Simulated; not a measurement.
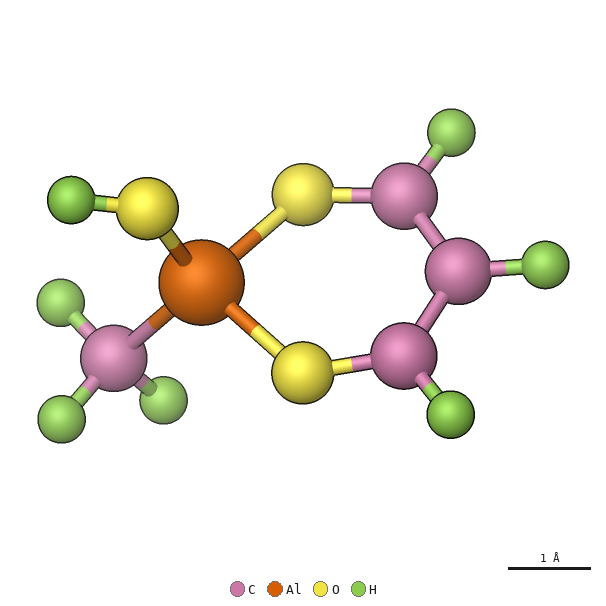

The picture shows the input geometry.

Input file:

```yaml
crystal:
  periodic: [false, false, false]
  atoms:
    - {symbol: C, position_ang: [-1.757455, 1.711431, -0.091653]}
    - {symbol: Al, position_ang: [-0.746860, 0.175588, 0.542925]}
    - {symbol: O, position_ang: [-1.189788, -0.723254, 1.926844]}
    - {symbol: O, position_ang: [1.041669, 0.573947, 0.740999]}
    - {symbol: C, position_ang: [2.004777, -0.060944, 0.222137]}
    - {symbol: C, position_ang: [1.891399, -1.097978, -0.695772]}
    - {symbol: C, position_ang: [0.651450, -1.522025, -1.157868]}
    - {symbol: O, position_ang: [-0.468571, -1.056659, -0.798852]}
    - {symbol: H, position_ang: [-1.308120, 2.156277, -0.984918]}
    - {symbol: H, position_ang: [-2.786051, 1.440669, -0.350184]}
    - {symbol: H, position_ang: [-1.815335, 2.499803, 0.665504]}
    - {symbol: H, position_ang: [-1.949913, -0.518460, 2.465065]}
    - {symbol: H, position_ang: [3.006201, 0.258942, 0.528263]}
    - {symbol: H, position_ang: [2.786832, -1.568125, -1.076147]}
    - {symbol: H, position_ang: [0.617763, -2.320012, -1.906843]}
basis:
  gaussian: {orbitals: def2-SVP}
hamiltonian: {xc: {name: r2SCAN}, dispersion: rvv10}
md: {timestep: 0.5 fs, n_steps: 30, ensemble: nvt_langevin, temperature: 300, initial_velocities: maxwell_boltzmann, friction: 0.01, seed: 500}
```

It was started with:

```sh
dft run in.yaml --threads 2 --pin off --events-out ev --progress --plain --max-ram 32768MiB --backend cpu
```

Output (its end):

```
mean field -16985.01586757 eV, -624.1878202758 hartree, gradient 2.7e-5 eV, S^2 0.000000; 1 other end points of the search recorded, 0 dependent functions left out
the calculation of the forces begins
reference -16985.01588123 eV, -624.1878207779 hartree; 34, 34 occupied and 117, 117 virtual orbitals, 1660 factors
md step    30: t =    15.00 fs  T =   196.7 K  F+E_penalty+E_count = -16985.01586757 eV  E_kin = 0.381369 eV  (36 SCF iters)
Total energy: -16985.01588123 eV, -624.1878207779 hartree
Atom 0 at    -1.852150     1.681450    -0.079109 Å, force     1.098651    -0.082483     0.847722 eV/Å
Atom 1 at    -0.751420     0.138558     0.562421 Å, force    -0.856166     1.071527     0.136686 eV/Å
Atom 2 at    -1.149932    -0.742511     1.971235 Å, force    -1.457993     0.075976     1.915217 eV/Å
Atom 3 at     1.031111     0.583028     0.722237 Å, force     0.849343    -0.204099    -0.297886 eV/Å
Atom 4 at     2.024987    -0.048483     0.206555 Å, force    -0.139536    -0.182109     0.650597 eV/Å
Atom 5 at     1.923356    -1.103920    -0.706888 Å, force    -1.290352    -0.218981    -0.826473 eV/Å
Atom 6 at     0.649174    -1.490800    -1.240427 Å, force     1.063616     0.986772     0.943568 eV/Å
Atom 7 at    -0.457688    -1.014321    -0.827707 Å, force     0.076924    -0.649831    -0.516862 eV/Å
Atom 8 at    -1.285254     2.362077    -0.734195 Å, force     0.050395    -0.014922    -0.117276 eV/Å
Atom 9 at    -2.741434     1.390122    -0.603348 Å, force    -0.822483    -0.457987    -0.696096 eV/Å
Atom 10 at    -2.227234     2.309425     0.745989 Å, force     0.127196     0.016821     0.187247 eV/Å
Atom 11 at    -1.792014    -0.593173     2.740719 Å, force     1.599592    -0.272674    -2.083429 eV/Å
Atom 12 at     3.042970     0.229193     0.573664 Å, force    -0.377318     0.145745    -0.215149 eV/Å
Atom 13 at     2.802034    -1.567470    -1.150482 Å, force     0.239812     0.024570     0.134981 eV/Å
Atom 14 at     0.626912    -2.192235    -2.085664 Å, force    -0.161680    -0.238325    -0.062843 eV/Å
Dipole moment:     0.497224    -0.223018    -0.256235 e Å
```

Self-consistency was reached.

Run time: the run behind this (15 atoms in its input) took 4.8 min on 2 threads of AMD EPYC 7R13. The host was shared with other jobs. The program was a development build.
